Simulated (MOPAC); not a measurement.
**Run report: C3H2F4, frequency calculation (part 1 of 3)**

- system: C3H2F4, SMILES C=C(F)C(F)(F)F
- method: PM3, closed shell (MOPAC 23.2.5)

The geometry was optimised with PM3.

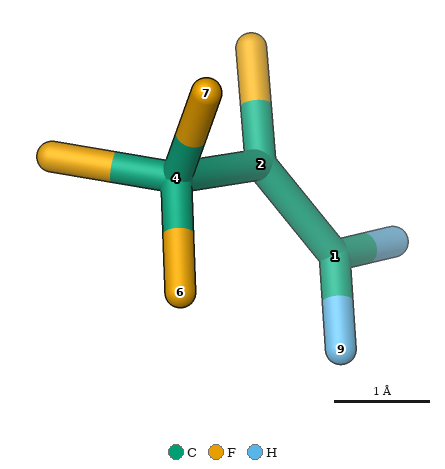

**Figure 1.** The structure (stick view, seen at a tilt; atoms are numbered from 1 in the order of the input). Bond lengths as drawn: C–C 1.33 to 1.54 Å, C–F 1.34 to 1.35 Å and C–H 1.09 Å.

## Summary

```tsv
quantity	value
outcome	converged
heat of formation	−185.94 kcal/mol
basis functions	30
zero-point energy	0.051666 hartree
wavenumbers, lowest and highest	47 and 3144 cm⁻¹
hardware	1 thread of Intel Xeon (Sapphire Rapids), 64 GiB of memory available, shared host
peak memory	0.086 GiB
```

## Notes

MOPAC's energies along a path are heats of formation.

## The input (run.mop)
```
PM3 FORCE THERMO SINGLET THREADS=1 AUX(PRECISION=6)
frequencies of C3H2F4
C=C(F)C(F)(F)F
C      0.137861 +1    -0.983438 +1     1.089910 +1
C     -0.040230 +1    -0.562862 +1    -0.162713 +1
F     -0.232621 +1    -1.391594 +1    -1.196477 +1
C     -0.053319 +1     0.910151 +1    -0.613440 +1
F     -1.215813 +1     1.260736 +1    -1.202869 +1
F      0.133051 +1     1.809926 +1     0.374234 +1
F      0.901263 +1     1.179930 +1    -1.528706 +1
H      0.139139 +1    -2.035841 +1     1.361243 +1
H      0.292475 +1    -0.292034 +1     1.913711 +1
```

Launched with:
```bash
mopac run.mop
```

## What the program printed
```
MOPAC v23.2.5
PM3 CALCULATION RESULTS

 *  PM3        - The PM3 Hamiltonian to be used
 *  SINGLET    - SPIN STATE DEFINED AS A SINGLET
 *  FORCE      - FORCE CALCULATION SPECIFIED
 *  THREADS=1  - MULTI-THREADING NOT USED
 *  AUX        - OUTPUT AUXILIARY INFORMATION
 *  THERMO     - THERMODYNAMIC QUANTITIES TO BE CALCULATED
PM3 FORCE THERMO SINGLET THREADS=1 AUX(PRECISION=6)
 frequencies of C3H2F4
 C=C(F)C(F)(F)F
   ATOM   CHEMICAL          X               Y               Z
  NUMBER   SYMBOL      (ANGSTROMS)     (ANGSTROMS)     (ANGSTROMS)

     1       C          0.13786100  *  -0.98343800  *   1.08991000  *
     2       C         -0.04023000  *  -0.56286200  *  -0.16271300  *
     3       F         -0.23262100  *  -1.39159400  *  -1.19647700  *
     4       C         -0.05331900  *   0.91015100  *  -0.61344000  *
     5       F         -1.21581300  *   1.26073600  *  -1.20286900  *
     6       F          0.13305100  *   1.80992600  *   0.37423400  *
     7       F          0.90126300  *   1.17993000  *  -1.52870600  *
     8       H          0.13913900  *  -2.03584100  *   1.36124300  *
     9       H          0.29247500  *  -0.29203400  *   1.91371100  *

          CARTESIAN COORDINATES

    NO.       ATOM           X           Y           Z

     1         C          0.1379     -0.9834      1.0899
     2         C         -0.0402     -0.5629     -0.1627
     3         F         -0.2326     -1.3916     -1.1965
     4         C         -0.0533      0.9102     -0.6134
     5         F         -1.2158      1.2607     -1.2029
     6         F          0.1331      1.8099      0.3742
     7         F          0.9013      1.1799     -1.5287
     8         H          0.1391     -2.0358      1.3612
     9         H          0.2925     -0.2920      1.9137

           Empirical Formula: C3 H2 F4  =     9 atoms

      MOLECULAR POINT GROUP   :   Cs

 SINGLET STATE CALCULATION

      RHF CALCULATION, NO. OF DOUBLY OCCUPIED LEVELS = 21

          HEAT OF FORMATION =    -185.935170 KCALS/MOLE

          CARTESIAN COORDINATE DERIVATIVES

   NUMBER  ATOM         X            Y            Z

     1       C     -0.002756    -0.000219    -0.004304
     2       C     -0.002324     0.000299    -0.002457
     3       F     -0.000935     0.001080     0.004684
     4       C      0.002061    -0.000986    -0.000289
     5       F     -0.000362     0.007943    -0.002902
     6       F      0.000718     0.000431    -0.000613
     7       F      0.001887    -0.009585     0.001401
     8       H      0.002060     0.002560     0.007548
     9       H     -0.000350    -0.001525    -0.003070

 DIPOLE           X         Y         Z       TOTAL
 POINT-CHG.    -2.231     0.364     0.000     2.260
 HYBRID        -0.265     0.123     0.000     0.292
 SUM           -2.496     0.486     0.000     2.542

          GRADIENT NORM =   0.01780

          MOLECULAR WEIGHT =  114.04

          ROTATIONAL CONSTANTS IN CM(-1)

          A =    0.12439341   B =    0.07825317   C =    0.06393924

           PRINCIPAL MOMENTS OF INERTIA IN UNITS OF 10**(-40)*GRAM-CM**2

          A =      225.0340   B =      357.7204   C =      437.8024

          ORIENTATION OF MOLECULE IN FORCE CALCULATION

    NO.       ATOM         X         Y         Z

     1          C      -1.9813    0.7880   -0.0000
     2          C      -0.6480    0.7880   -0.0000
     3          F       0.0875    1.9067   -0.0000
     4          C       0.2419   -0.4695    0.0000
     5          F       1.0615   -0.5235    1.0710
     6          F      -0.4271   -1.6409    0.0016
     7          F       1.0594   -0.5252   -1.0725
     8          H      -2.5683    1.7026    0.0001
     9          H      -2.5578   -0.1330   -0.0001

    FIRST DERIVATIVES WILL BE USED IN THE CALCULATION OF SECOND DERIVATIVES

          ESTIMATED TIME TO COMPLETE CALCULATION =        0.00 SECONDS

    FOR POINT-GROUP Cs   THERE ARE   2 UNIQUE SYMMETRY FUNCTIONS.

 STEP:   1 TIME =     0.00 SECS, INTEGRAL =      0.00 TIME LEFT: 172800.00
 STEP:   2 TIME =     0.00 SECS, INTEGRAL =      0.00 TIME LEFT: 172800.00
 STEP:   3 TIME =     0.00 SECS, INTEGRAL =      0.00 TIME LEFT: 172800.00
 STEP:   4 TIME =     0.00 SECS, INTEGRAL =      0.00 TIME LEFT: 172800.00
 STEP:   5 TIME =     0.00 SECS, INTEGRAL =      0.00 TIME LEFT: 172800.00
 STEP:   6 TIME =     0.00 SECS, INTEGRAL =      0.00 TIME LEFT: 172800.00
 STEP:   7 TIME =     0.00 SECS, INTEGRAL =      0.00 TIME LEFT: 172800.00
 STEP:   8 TIME =     0.00 SECS, INTEGRAL =      0.00 TIME LEFT: 172800.00
 STEP:   9 TIME =     0.01 SECS, INTEGRAL =      0.01 TIME LEFT: 172799.99
 STEP:  10 TIME =     0.00 SECS, INTEGRAL =      0.01 TIME LEFT: 172799.99
 STEP:  11 TIME =     0.00 SECS, INTEGRAL =      0.01 TIME LEFT: 172799.99
 STEP:  12 TIME =     0.01 SECS, INTEGRAL =      0.02 TIME LEFT: 172799.98
 STEP:  13 TIME =     0.00 SECS, INTEGRAL =      0.02 TIME LEFT: 172799.98
 STEP:  14 TIME =     0.01 SECS, INTEGRAL =      0.02 TIME LEFT: 172799.98
 STEP:  15 TIME =     0.00 SECS, INTEGRAL =      0.02 TIME LEFT: 172799.98
 STEP:  16 TIME =     0.00 SECS, INTEGRAL =      0.02 TIME LEFT: 172799.98
 STEP:  17 TIME =     0.00 SECS, INTEGRAL =      0.02 TIME LEFT: 172799.98
 STEP:  18 TIME =     0.01 SECS, INTEGRAL =      0.03 TIME LEFT: 172799.97
 STEP:  19                       INTEGRAL =      0.03 TIME LEFT: 172799.97
 STEP:  20                       INTEGRAL =      0.03 TIME LEFT: 172799.97
 STEP:  21                       INTEGRAL =      0.03 TIME LEFT: 172799.97
 STEP:  22 TIME =     0.01 SECS, INTEGRAL =      0.04 TIME LEFT: 172799.96
 STEP:  23 TIME =     0.00 SECS, INTEGRAL =      0.04 TIME LEFT: 172799.96
 STEP:  24 TIME =     0.01 SECS, INTEGRAL =      0.05 TIME LEFT: 172799.95
 STEP:  25 TIME =     0.00 SECS, INTEGRAL =      0.05 TIME LEFT: 172799.95
 STEP:  26 TIME =     0.01 SECS, INTEGRAL =      0.05 TIME LEFT: 172799.95
 STEP:  27 TIME =     0.00 SECS, INTEGRAL =      0.05 TIME LEFT: 172799.95

(To convert to Hartree/Bohr^2, multiply by (10^(-21) x N x a0^2)/(4.184 x 627.51) =  0.0642)

           FORCE MATRIX IN MILLIDYNES/ANGSTROM

                  C  1       C  2       F  3       C  4       F  5       F  6
 ------------------------------------------------------------------------------
     C    1  17.992663
     C    2  10.458585  20.075113
     F    3   1.299037   9.040400  10.725033
     C    4   0.621684   3.135925   1.047368  20.403166
     F    5   0.052075   0.927160   0.082396   8.269328  10.400465
     F    6   0.082296   0.822261   0.085382   8.307617   1.354368  10.381062
     F    7   0.052039   0.926856   0.081347   8.269054   1.386577   1.354607
     H    8   5.113727   0.509029   0.104753   0.128303   0.022038   0.007143
     H    9   5.116734   0.445780   0.144181   0.075408   0.014735   0.051025

                  F  7       H  8       H  9
 ------------------------------------------
     F    7  10.400465
     H    8   0.022079   5.473128
     H    9   0.014789   0.388147   5.455985

          HEAT OF FORMATION =    -185.935170 KCALS/MOLE

          ZERO POINT ENERGY      32.421 KCAL/MOL

           NORMAL COORDINATE ANALYSIS (Total motion = 1 Angstrom)

   Root No.       1         2         3         4         5         6         7         8

                 1 A"      2 A"      1 A'      2 A'      3 A'      3 A"      4 A'      5 A'

                  46.7     257.7     260.4     384.7     400.3     462.1     559.1     603.6

           1    0.0000   -0.0000    0.0378   -0.0536    0.0619   -0.0000    0.0149   -0.1016
           2   -0.0000   -0.0001   -0.1052    0.1276    0.0649   -0.0000   -0.0258   -0.0121
           3   -0.1559   -0.0919    0.0001   -0.0000   -0.0001    0.0230   -0.0000   -0.0000
           4   -0.0000   -0.0000    0.0408   -0.0469    0.0609   -0.0000    0.0108   -0.0892
           5   -0.0000   -0.0000    0.0263   -0.0201    0.0710   -0.0000    0.0741    0.0774
           6   -0.0055    0.0693    0.0000    0.0000   -0.0000   -0.1241   -0.0000   -0.0000
           7   -0.0000   -0.0001   -0.0741   -0.0814   -0.0743   -0.0000    0.0390    0.0653
           8    0.0000    0.0000    0.0965    0.0027    0.1709    0.0000    0.0714   -0.0229
           9    0.1375   -0.0847    0.0000    0.0000   -0.0000    0.0204    0.0000    0.0001
          10    0.0000    0.0000    0.0396    0.0060    0.0059    0.0000   -0.1103   -0.0182
          11    0.0000    0.0000    0.0243   -0.0110   -0.0047   -0.0000   -0.0327    0.0917
          12   -0.0010    0.0826   -0.0000   -0.0000    0.0000   -0.0947    0.0000   -0.0000
          13    0.0628    0.0746    0.0446    0.0683   -0.0827   -0.0832    0.0172   -0.0032
          14    0.0385   -0.1360   -0.0706   -0.0373   -0.0798   -0.0950    0.0202   -0.0596
          15   -0.0470    0.0170   -0.0103   -0.0448    0.0612   -0.0406   -0.1095   -0.0199
          16    0.0000    0.0000   -0.0929    0.0100    0.1515    0.0000   -0.0213    0.0848
          17    0.0000   -0.0000    0.0964   -0.0123   -0.1010    0.0000   -0.1092    0.0543
          18    0.0827    0.0303   -0.0000   -0.0000    0.0000    0.1741   -0.0000   -0.0001
          19   -0.0628   -0.0746    0.0445    0.0683   -0.0826    0.0832    0.0172   -0.0031
          20   -0.0385    0.1361   -0.0706   -0.0373   -0.0798    0.0950    0.0202   -0.0595
          21   -0.0470    0.0170    0.0102    0.0448   -0.0611   -0.0406    0.1096    0.0199
          22   -0.0000   -0.0001   -0.0558    0.0848    0.0590   -0.0000   -0.1256   -0.2561
          23   -0.0000   -0.0001   -0.1659    0.2210    0.0643   -0.0000   -0.1202   -0.1141
          24   -0.1673   -0.3001    0.0001    0.0000   -0.0001    0.2488   -0.0001   -0.0000
          25    0.0000    0.0000    0.1162   -0.1867    0.0697    0.0000    0.1500    0.0358
          26   -0.0000   -0.0001   -0.1558    0.2146    0.0619   -0.0000   -0.1138   -0.1041
          27   -0.2754   -0.0289    0.0000   -0.0000   -0.0001   -0.0496   -0.0001   -0.0001

   Root No.       9        10        11        12        13        14        15        16

                 4 A"      5 A"      6 A'      7 A'      6 A"      8 A'      9 A'     10 A'

                 646.6     678.4     853.6     990.3    1030.4    1305.3    1402.3    1498.2

           1   -0.0000    0.0000    0.0719    0.0519    0.0000   -0.0158    0.0716    0.0958
           2   -0.0000    0.0000   -0.0467    0.0901   -0.0000   -0.0110   -0.0070   -0.0287
           3    0.0011   -0.0138   -0.0001   -0.0000   -0.1050    0.0000    0.0001   -0.0000
           4   -0.0000    0.0000    0.0473    0.0269   -0.0000   -0.0392    0.0205   -0.0191
           5   -0.0000    0.0000   -0.0571   -0.0276    0.0000    0.0407    0.0458    0.2537
           6   -0.0439    0.2211   -0.0000    0.0000    0.0463    0.0000    0.0000   -0.0000
           7   -0.0000    0.0000   -0.0218   -0.0454    0.0000   -0.0067   -0.0273   -0.0662
           8    0.0000   -0.0000   -0.0278   -0.0488   -0.0000   -0.0145   -0.0463   -0.1085
           9   -0.0148   -0.0457    0.0001    0.0000   -0.0031   -0.0000   -0.0000    0.0000
          10    0.0000   -0.0000   -0.0599   -0.0072   -0.0000   -0.0163   -0.1285    0.1072
          11    0.0000   -0.0000    0.0765    0.0083   -0.0000    0.0238    0.1552   -0.0727
          12    0.0288   -0.0503   -0.0000   -0.0000   -0.0008    0.0000   -0.0000    0.0000
          13    0.0283   -0.0512   -0.0383   -0.0092   -0.0029    0.0118    0.0472   -0.0226
          14   -0.0043    0.0127   -0.0093   -0.0002    0.0013   -0.0022   -0.0071    0.0032
          15    0.0188   -0.0305   -0.0640   -0.0130   -0.0021    0.0143    0.0576   -0.0283
          16    0.0000   -0.0000    0.0505    0.0097   -0.0000   -0.0090   -0.0283    0.0023
          17   -0.0000    0.0000    0.0532    0.0182    0.0000   -0.0161   -0.0630    0.0010
          18   -0.0161    0.0276   -0.0001   -0.0000    0.0005    0.0000    0.0001   -0.0000
          19   -0.0283    0.0512   -0.0382   -0.0092    0.0029    0.0118    0.0471   -0.0226
          20    0.0043   -0.0128   -0.0092   -0.0002   -0.0013   -0.0022   -0.0071    0.0032
          21    0.0188   -0.0305    0.0641    0.0130   -0.0021   -0.0143   -0.0576    0.0284
          22   -0.0000    0.0000    0.3175   -0.2548   -0.0000    0.3764   -0.1207    0.0433
          23   -0.0000    0.0000    0.1130   -0.1173    0.0000    0.2290   -0.1285   -0.0637
          24    0.4341    0.0696   -0.0001   -0.0000    0.4337    0.0000    0.0000   -0.0000
          25    0.0000    0.0000   -0.1223    0.4234   -0.0000    0.3219   -0.1754   -0.1787
          26   -0.0000    0.0000    0.0814   -0.1425    0.0000   -0.2077    0.1454    0.1552
          27   -0.3929   -0.4500   -0.0001   -0.0000    0.4030    0.0000    0.0001   -0.0000

   Root No.      17        18        19        20        21

                 7 A"     11 A'     12 A'     13 A'     14 A'

                1550.0    1572.8    1901.6    3131.5    3143.5

           1    0.0000   -0.0384   -0.2302   -0.0475    0.0077
           2    0.0000    0.0142   -0.0048   -0.0107   -0.0656
           3    0.0064   -0.0000   -0.0000   -0.0000    0.0000
           4    0.0000    0.0117    0.3186    0.0064   -0.0011
           5    0.0000   -0.0600    0.0787   -0.0001   -0.0002
           6   -0.0331   -0.0000    0.0000   -0.0000    0.0000
           7    0.0000    0.0119   -0.0369    0.0002    0.0006
           8   -0.0000    0.0023   -0.0538    0.0001    0.0002
           9    0.0032   -0.0000   -0.0000   -0.0000    0.0000
          10   -0.0000    0.3324   -0.0251   -0.0001   -0.0005
          11    0.0000    0.3077    0.0027    0.0003    0.0001
          12    0.5082    0.0000   -0.0000    0.0000   -0.0000
          13   -0.1084   -0.0536   -0.0008   -0.0000   -0.0000
          14    0.0083   -0.0016    0.0030   -0.0000    0.0000
          15   -0.1497   -0.0624   -0.0000   -0.0000    0.0000
          16   -0.0000   -0.0968    0.0029   -0.0000   -0.0001
          17    0.0000   -0.1642   -0.0012   -0.0001    0.0001
          18   -0.0090    0.0000    0.0000    0.0000   -0.0000
          19    0.1084   -0.0536   -0.0008   -0.0000   -0.0000
          20   -0.0083   -0.0016    0.0030   -0.0000    0.0000
          21   -0.1497    0.0625    0.0000    0.0000   -0.0000
          22    0.0000   -0.0417   -0.0315    0.2072   -0.2973
          23    0.0000    0.0183    0.1701   -0.3421    0.4522
          24    0.0426   -0.0000   -0.0000    0.0000   -0.0000
          25   -0.0000    0.0185   -0.0552    0.2797    0.2134
          26    0.0000   -0.0262   -0.1595    0.4670    0.3270
          27   -0.0274   -0.0000    0.0000   -0.0000   -0.0000
```

Cost: the MOPAC run behind this (9 atoms in its input) took 0.16 s of wall time on one thread of Intel Xeon Platinum 8488C (Sapphire Rapids). The machine was shared with other jobs.
